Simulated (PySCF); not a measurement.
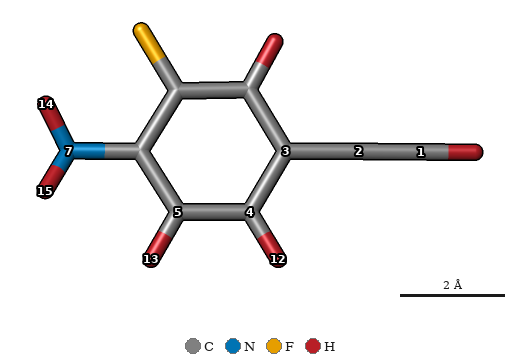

The structure as given in the input (stick view, seen at a tilt; atoms are numbered from 1 in the order of the input). Bond lengths as drawn: C–C 1.20 to 1.41 Å, C–F 1.36 Å, C–H 1.05 to 1.08 Å, C–N 1.37 Å and H–N 1.01 Å.

**C₈H₆FN: spin–spin coupling calculation**

The run: spin–spin coupling calculation of C₈H₆FN. Method and program: PBE0/6-31++G** indirect spin-spin coupling, non-relativistic, gas phase (PySCF 2.14.0).

The geometry comes from this level: GFN2-xTB. It belongs to a series of runs on one base structure; here: PBE0/6-31++G**; guess vsap. Figures and captions count atoms from 1; the log counts them from 0 in places.

## Input file
```
{"job": {"kind": "j", "xc": "PBE0", "basis": "6-31++G**", "scf": {"guess": "vsap"}}, "charge": 0, "multiplicity": 1}
C      3.773901    -0.605184    -0.546475
C      2.599312    -0.421696    -0.377308
C      1.215909    -0.199205    -0.186164
C      0.289518    -0.624570    -1.138413
C     -1.058560    -0.398183    -0.959715
C     -1.536806     0.261720     0.174311
N     -2.864903     0.565248     0.336891
C     -0.586724     0.667597     1.118472
F     -1.033353     1.289877     2.244170
C      0.760571     0.452290     0.961471
H      4.800288    -0.765159    -0.692742
H      0.638470    -1.138224    -2.021563
H     -1.768071    -0.729628    -1.703625
H     -3.158653     0.831329     1.262286
H     -3.529483     0.039382    -0.204027
H      1.450986     0.783353     1.721021
```

The first line tells a small driver script what to run in PySCF; the rest is the geometry in Å.

Launch command:
```bash
OMP_NUM_THREADS=1 python <driver script> task.json out
```

## Output
```
final grid: 144496 points
cycle   1  E = -450.5095608561  dE =  1.051e+01  |g| = 5.839e+00  |ddm| = 8.313e+03
cycle   2  E = -404.0246767892  dE =  4.648e+01  |g| = 1.204e+01  |ddm| = 8.200e+03
cycle   3  E = -455.1418849485  dE = -5.112e+01  |g| = 4.139e+00  |ddm| = 1.698e+02
cycle   4  E = -459.6030171319  dE = -4.461e+00  |g| = 3.159e+00  |ddm| = 2.242e+01
cycle   5  E = -462.3210555330  dE = -2.718e+00  |g| = 8.261e-01  |ddm| = 2.466e+01
cycle   6  E = -462.3713970098  dE = -5.034e-02  |g| = 6.930e-01  |ddm| = 1.413e+01
cycle   7  E = -462.4810574948  dE = -1.097e-01  |g| = 1.413e-01  |ddm| = 3.827e+00
cycle   8  E = -462.4869410495  dE = -5.884e-03  |g| = 5.796e-02  |ddm| = 2.653e+00
cycle   9  E = -462.4877493647  dE = -8.083e-04  |g| = 2.344e-02  |ddm| = 8.465e-01
cycle  10  E = -462.4878831900  dE = -1.338e-04  |g| = 4.685e-03  |ddm| = 3.107e-01
cycle  11  E = -462.4878879101  dE = -4.720e-06  |g| = 2.358e-03  |ddm| = 8.408e-02
cycle  12  E = -462.4878893380  dE = -1.428e-06  |g| = 4.407e-04  |ddm| = 1.871e-02
cycle  13  E = -462.4878893905  dE = -5.257e-08  |g| = 2.411e-04  |ddm| = 5.965e-03
cycle  14  E = -462.4878894055  dE = -1.497e-08  |g| = 7.277e-05  |ddm| = 2.145e-03
cycle  15  E = -462.4878894070  dE = -1.488e-09  |g| = 1.906e-05  |ddm| = 8.898e-04
cycle  16  E = -462.4878894071  dE = -5.525e-11  |g| = 1.356e-05  |ddm| = 2.278e-04
converged SCF energy = -462.4878894071

Indirect spin-spin couplings (Hz)
  i      j    bonds     total        FC       PSO       DSO        SD
  0 C    8 F    5     -1.514    -0.269    -0.017    -0.177    -1.050
  0 C   10 H    1    240.523   241.655    -1.631     0.499         -
  0 C   11 H    4     -1.131    -0.944    -0.090    -0.098         -
  0 C   12 H    5      0.725     0.759     0.205    -0.239         -
  0 C   15 H    4     -0.989    -0.824    -0.078    -0.088         -
  1 C    8 F    4      3.299     2.612     0.285    -0.173     0.575
  1 C   10 H    2     34.834    31.455     4.563    -1.184         -
  1 C   11 H    3      5.406     5.269    -0.030     0.168         -
  1 C   12 H    4      0.288     0.344     0.205    -0.261         -
  1 C   15 H    3      5.705     5.571    -0.041     0.174         -
  2 C    8 F    3      2.579     5.475    -0.830    -0.260    -1.806
  2 C   10 H    3      6.063     6.271     0.220    -0.428         -
  2 C   11 H    2     -2.798    -1.752    -0.856    -0.189         -
  2 C   12 H    3      8.133     8.399     0.155    -0.422         -
  2 C   13 H    5     -0.350    -0.179     0.110    -0.281         -
  2 C   15 H    2     -4.410    -3.415    -0.811    -0.184         -
  3 C    8 F    4      6.529     2.631    -0.016    -0.278     4.192
  3 C   10 H    4     -3.300    -2.988    -0.061    -0.251         -
  3 C   11 H    1    165.601   164.609     0.020     0.972         -
  3 C   12 H    2     -3.692    -2.435    -0.970    -0.287         -
  3 C   13 H    4      0.972     1.114     0.246    -0.388         -
  3 C   14 H    4     -0.154    -0.084     0.185    -0.255         -
  3 C   15 H    3      5.657     5.917     0.208    -0.468         -
  4 C    8 F    3      0.368    -0.198     1.714    -0.316    -0.832
  4 C   10 H    5      0.730     0.815     0.138    -0.223         -
  4 C   11 H    2     -1.920    -0.742    -0.894    -0.285         -
  4 C   12 H    1    162.609   161.221     0.372     1.016         -
  4 C   13 H    3      5.549     5.834     0.285    -0.570         -
  4 C   14 H    3      2.093     2.442    -0.430     0.081         -
  4 C   15 H    4     -1.835    -1.688     0.263    -0.410         -
  5 C    8 F    2     10.073    19.809   -12.423     0.032     2.655
  5 C   10 H    6     -1.176    -1.087     0.096    -0.185         -
  5 C   11 H    3      7.671     7.887     0.180    -0.396         -
  5 C   12 H    2     -3.467    -2.386    -0.947    -0.134         -
  5 C   13 H    2     -0.683     0.050    -0.370    -0.363         -
  5 C   14 H    2      0.381     1.158    -0.364    -0.413         -
  5 C   15 H    3      4.295     4.451     0.258    -0.413         -
  6 N    8 F    3     -0.264    -1.087     1.314    -0.025    -0.466
  6 N   10 H    7      0.296     0.268    -0.041     0.069         -
  6 N   11 H    4     -0.410    -0.425    -0.115     0.129         -
  6 N   12 H    3     -1.595    -1.660     0.080    -0.015         -
  6 N   13 H    1    -89.525   -87.205    -1.974    -0.346         -
  6 N   14 H    1    -89.631   -87.114    -2.190    -0.327         -
  6 N   15 H    4     -0.875    -0.906    -0.115     0.146         -
  7 C    8 F    1   -189.804  -200.420     3.796     1.111     5.709
  7 C   10 H    5      0.690     0.737     0.145    -0.192         -
  7 C   11 H    4     -2.749    -2.678     0.263    -0.334         -
  7 C   12 H    3      7.216     7.392     0.216    -0.392         -
  7 C   13 H    3      2.217     2.384    -0.300     0.134         -
  7 C   14 H    3      4.547     4.824     0.244    -0.521         -
  7 C   15 H    2     -7.219    -6.090    -1.006    -0.124         -
  8 F    9 C    2     17.074    26.405   -12.889    -0.051     3.610
  8 F   11 H    5     -2.206    -1.241     0.510    -1.368    -0.107
  8 F   12 H    4      8.111     8.850     0.882    -1.437    -0.184
  8 F   13 H    4     -1.285    -0.526    -2.124     1.669    -0.305
  8 F   14 H    4     -0.837     0.668     0.413    -1.761    -0.157
  8 F   15 H    3      7.326    10.509    -2.562     0.139    -0.760
  9 C   10 H    4     -3.215    -2.919    -0.058    -0.238         -
  9 C   11 H    3      5.628     5.889     0.202    -0.463         -
  9 C   12 H    4     -2.446    -2.261     0.222    -0.407         -
  9 C   14 H    4      0.328     0.435     0.293    -0.401         -
  9 C   15 H    1    168.651   167.571     0.006     1.073         -
 10 H   11 H    5      0.292     0.640     0.321    -0.669         -
 10 H   12 H    6     -0.574    -0.289     0.531    -0.816         -
 10 H   13 H    8     -0.197     0.043     0.437    -0.677         -
 10 H   14 H    8     -0.209     0.016     0.427    -0.653         -
 10 H   15 H    5      0.282     0.608     0.304    -0.630         -
 11 H   12 H    3      8.078     8.248     0.067    -0.238         -
 11 H   14 H    5     -0.177     0.089     0.608    -0.874         -
 11 H   15 H    4      0.569     1.192     1.252    -1.874         -
 12 H   13 H    4     -0.568     0.103     1.410    -2.081         -
 12 H   14 H    4      0.481    -0.083    -1.138     1.702         -
 13 H   14 H    2     -1.796    -1.073     4.648    -5.371         -
 13 H   15 H    5     -0.342     0.015     0.807    -1.164         -
 14 H   15 H    5      0.259     0.769     1.108    -1.618         -
```

## Results in brief

- outcome: converged
- total energy: −462.487889 hartree
- HOMO: −6.01 eV
- LUMO: −0.73 eV
- dipole moment: 2.50 D
- hardware: 1 CPU thread, shared host
- wall time: 2.7 min
- peak memory: 0.91 GiB

## Remarks

Settings chosen away from the usual ones: PBE0/6-31++G**; guess vsap.
